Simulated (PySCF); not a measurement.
# One shape, several levels: triplet SnS

Wanted: a comparison of 6 runs (U-revPBE/def2-TZVP, U-wB97M-V/def2-TZVP, UBHLYP/def2-TZVP, UBLYP/def2-TZVP, UM06-2X/def2-TZVP, UTPSS/def2-TZVP) of triplet SnS. Input form: a Python script.

The calculation is run with PySCF 2.14.0.

1 further run of the same task is left out (set aside as unsound or not needed). Runs told in other sessions of the task aren't counted.

### Step 1. The structure to begin with

The species is SnS (2 atoms), meant as a triplet with charge 0. As SMILES of the parent species, `[S][Sn]`. The bond length is the one measured for the parent species. That shape belongs to the parent species and isn't relaxed for this state.

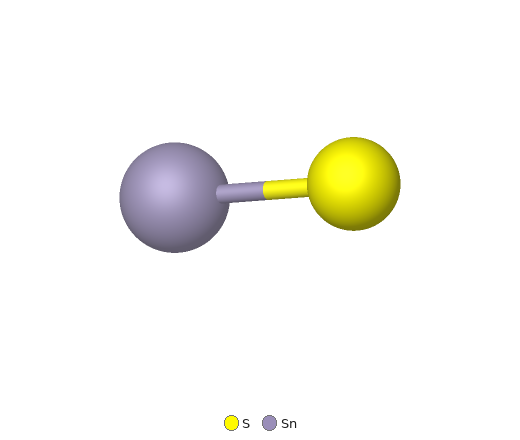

Viewed from a chosen angle; sulfur yellow, tin purple.

### Step 2. A single-point energy at U-revPBE/def2-TZVP (core potential) (run 1)

Input file job.py:

```python
from pyscf import gto, dft

mol = gto.M(
    atom='S 0.000000 0.000000 0.000000; Sn 0.000000 0.000000 2.209026',
    max_memory=1860,
    spin=2,
    verbose=4,
    charge=0,
    ecp={'Sn': 'def2-svp'},
    basis='def2-tzvp',
)

myscf = dft.UKS(mol)
myscf.xc = 'revpbe'
myscf.conv_tol = 1e-10
myscf.grids.level = 5
myscf.kernel()
if not myscf.converged:
    myscf = myscf.newton().run(myscf.mo_coeff, myscf.mo_occ)

etot = myscf.e_tot
print(f'total energy: {etot:.8f} hartree')
```

The run is started by

```
OMP_NUM_THREADS=1 python job.py
```

Standard output:

```text
PySCF version 2.14.0

[... 55 lines left out ...]
[... the frontier-level lines of each cycle are left out ...]
[... 23 lines left out ...]
[... 23 lines left out ...]
[... 23 lines left out ...]
[... 1 line left out ...]
cycle= 13 E= -612.426589823641  delta_E= -3.3e-10  |g|= 6.74e-06  |ddm|= 5e-05


cycle= 14 E= -612.426589823677  delta_E= -3.54e-11  |g|= 2.17e-06  |ddm|= 1.88e-05


Extra cycle  E= -612.426589823684  delta_E= -6.93e-12  |g|= 1.19e-06  |ddm|= 4.39e-06
converged SCF energy = -612.426589823684  <S^2> = 2.007232  2S+1 = 3.0048175
total energy: -612.42658982 hartree
```

It took 14 s on 1 thread of Arm Neoverse V1, shared host; peak memory 0.42 GiB.

### Step 3. The energy at U-wB97M-V/def2-TZVP (core potential) (run 2)

Input file geometry.xyz:

```xyz
2

S      0.000000     0.000000     0.000000
Sn     0.000000     0.000000     2.209026
```

Input file input.py:

```python
from pyscf import gto, dft

molecule = gto.Mole()
molecule.atom = 'geometry.xyz'
molecule.ecp = {'Sn': 'def2-svp'}
molecule.basis = 'def2-tzvp'
molecule.verbose = 4
molecule.max_memory = 1860
molecule.spin = 2
molecule.build()

mf = dft.UKS(molecule)
mf.xc = 'wb97m-v'
mf.conv_tol = 1e-10
mf.nlcgrids.level = 1
mf.grids.level = 5
mf.kernel()
if not mf.converged:
    mf = mf.newton().run(mf.mo_coeff, mf.mo_occ)

e_final = mf.e_tot
print('E(%s) = %.9f' % ('WB97M-V', e_final))
```

The run is started by

```
OMP_NUM_THREADS=1 python input.py
```

Standard output:

```text
PySCF version 2.14.0

[... 59 lines left out ...]
[... the frontier-level lines of each cycle are left out ...]
[... 3 lines left out ...]
[... 72 lines left out ...]
converged SCF energy = -612.382141877278  <S^2> = 2.0062932  2S+1 = 3.0041925
E(WB97M-V) = -612.382141877
```

It took 63 s on 1 thread of Arm Neoverse V1, shared host; peak memory 0.46 GiB.

Run 3 isn't shown in full; the table further down has it.

### Step 4. The energy at UBLYP/def2-TZVP (core potential) (run 4)

Input file run.py:

```python
from pyscf import gto, dft

system = gto.M(
    atom='S 0.000000 0.000000 0.000000; Sn 0.000000 0.000000 2.209026',
    charge=0,
    spin=2,
    basis='def2-tzvp',
    verbose=3,
    max_memory=1860,
    ecp={'Sn': 'def2-svp'},
)

mf = dft.UKS(system, xc='blyp')
mf.grids.level = 5
mf.conv_tol = 1e-10
mf.kernel()
if not mf.converged:
    mf = mf.newton().run(mf.mo_coeff, mf.mo_occ)

e_tot = mf.e_tot
print('E(%s) = %.9f' % ('BLYP', e_tot))
```

The run is started by

```
OMP_NUM_THREADS=1 python run.py
```

Standard output:

```text
WARN: HOMO -0.529477577390872 >= LUMO -0.675969149677038

WARN: HOMO -0.00228608251809131 >= LUMO -0.07481726074504

WARN: HOMO -0.0347886503581201 >= LUMO -0.175880375062712

WARN: HOMO -0.110438392486967 >= LUMO -0.192991521227918

WARN: HOMO -0.120758905205172 >= LUMO -0.247724581339335

WARN: HOMO -0.124224843131789 >= LUMO -0.219592449054938

WARN: HOMO -0.127681048239098 >= LUMO -0.231410339403803

WARN: HOMO -0.126380893265287 >= LUMO -0.231741137982369

WARN: HOMO -0.125750651529051 >= LUMO -0.231423472695205

WARN: HOMO -0.126153258209397 >= LUMO -0.231805422352335

WARN: HOMO -0.124907056050029 >= LUMO -0.231568337474849

WARN: HOMO -0.124984536577329 >= LUMO -0.232821524183388

WARN: HOMO -0.124824818121075 >= LUMO -0.233467275644241

WARN: HOMO -0.124831990905151 >= LUMO -0.233371936974572

WARN: HOMO -0.124835174260071 >= LUMO -0.233378181054704

WARN: HOMO -0.124832042406042 >= LUMO -0.23338386841843

WARN: HOMO -0.124831866718067 >= LUMO -0.233381853717346

WARN: HOMO -0.124832366475948 >= LUMO -0.233381064038184

WARN: HOMO -0.124832581005379 >= LUMO -0.233382005130809

converged SCF energy = -612.404123664218  <S^2> = 2.0048168  2S+1 = 3.0032095
E(BLYP) = -612.404123664
```

It took 18 s on 1 thread of Arm Neoverse V1, shared host; peak memory 0.42 GiB.

Run 5 isn't shown in full; the table further down has it.

### Step 5. A single-point energy at UTPSS/def2-TZVP (core potential) (run 6)

Input file start.xyz:

```xyz
2

S      0.000000     0.000000     0.000000
Sn     0.000000     0.000000     2.209026
```

Input file input.py:

```python
from pyscf import gto, dft

mol = gto.Mole()
mol.atom = 'start.xyz'
mol.basis = 'def2-tzvp'
mol.max_memory = 1860
mol.verbose = 4
mol.ecp = {'Sn': 'def2-svp'}
mol.spin = 2
mol.build()

mf = dft.UKS(mol, xc='tpss')
mf.conv_tol = 1e-10
mf.grids.level = 5
mf.kernel()
if not mf.converged:
    mf = mf.newton().run(mf.mo_coeff, mf.mo_occ)

e_final = mf.e_tot
print('Final energy', e_final)
```

The run is started by

```
OMP_NUM_THREADS=1 python input.py
```

Standard output:

```text
PySCF version 2.14.0

[... 60 lines left out ...]
[... the frontier-level lines of each cycle are left out ...]
[... 23 lines left out ...]
[... 23 lines left out ...]
[... 23 lines left out ...]
[... 1 line left out ...]
cycle= 14 E= -612.384049286621  delta_E= -1.23e-10  |g|= 4.59e-06  |ddm|= 5e-05


cycle= 15 E= -612.384049286642  delta_E= -2.14e-11  |g|= 1.34e-06  |ddm|= 1.35e-05


Extra cycle  E= -612.384049286646  delta_E= -4.21e-12  |g|= 1.24e-06  |ddm|= 6.83e-06
converged SCF energy = -612.384049286646  <S^2> = 2.0080047  2S+1 = 3.0053317
Final energy -612.3840492866464
```

Wall time 34 s (1 thread of Arm Neoverse V1, shared host); peak memory 0.46 GiB.

### Step 6. The series

```
run                                 level  nlc grid  energy (Eh)  dipole moment (D)  HOMO energy (eV)   ⟨S²⟩  wall time
  1   U-revPBE/def2-TZVP (core potential)         –  -612.426590               0.35             -3.62  2.007       14 s
  2  U-wB97M-V/def2-TZVP (core potential)         1  -612.382142               0.52             -6.38  2.006       63 s
  3     UBHLYP/def2-TZVP (core potential)         –  -612.385621               0.56             -5.29  2.011       20 s
  4      UBLYP/def2-TZVP (core potential)         –  -612.404124               0.36             -3.40  2.005       18 s
  5    UM06-2X/def2-TZVP (core potential)         –  -612.365427               0.64             -5.44  2.012       42 s
  6      UTPSS/def2-TZVP (core potential)         –  -612.384049               0.36             -3.73  2.008       34 s
```

### Step 7. Summary of results

| quantity | value |
| --- | --- |
| run 6: total energy | -612.38405 Eh |
| run 6: dipole moment | 0.36 D |
| run 6: HOMO energy (highest over α and β) | -3.73 eV |
| run 6: ⟨S²⟩ | 2.008 |

The dipole moment (its size) runs from 0.35 D (U-revPBE/def2-TZVP) to 0.64 D (UM06-2X/def2-TZVP). Totals of different functionals can't be ranked against each other. All runs together took 3.2 min, the longest 63 s.

Huber and Herzberg's tables give the ground state of this molecule as 1Σ+; the runs here treat another spin state.
